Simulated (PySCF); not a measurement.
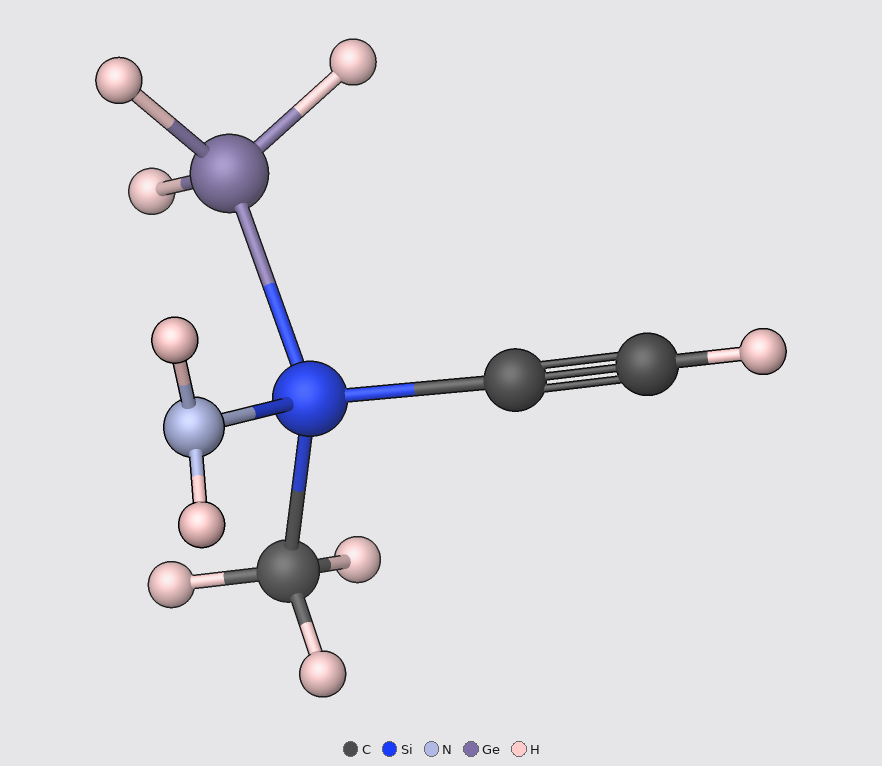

The computed structure is the end point of a GFN2-xTB optimisation. No frequency run is at hand to confirm it as a minimum. Method: B3LYP/def2-SVPD, gas phase (PySCF 2.14.0). Excitations: vertical, linear response.

Computed properties:

The species is C₃H₉GeNSi (`C#C[Si@@](C)(N)[GeH3]`).
- dipole moment: 1.65 D
- HOMO energy (Kohn–Sham orbital): −7.40 eV
- LUMO energy (Kohn–Sham orbital): −0.54 eV
- HOMO–LUMO gap: 6.87 eV
- mean static polarisability: 102.6 bohr³
- lowest vertical singlet excitation: 5.79 eV
- its oscillator strength: 0.005
- brightest of the 8 lowest singlets: 7.02 eV
- its oscillator strength: 0.06

The geometry is semi-empirical. Around Ge, Si such bond lengths and angles can be off by a tenth of an ångström or more and by several degrees, and values that hang on the shape move with them.

Time and hardware: the TDDFT B3LYP/def2-SVPD run behind this (15 atoms in its input) took 2.3 min on one thread of Intel Xeon at 2.5 GHz, with a peak memory of 0.9 GiB. The host was shared with other jobs, which can slow a run.
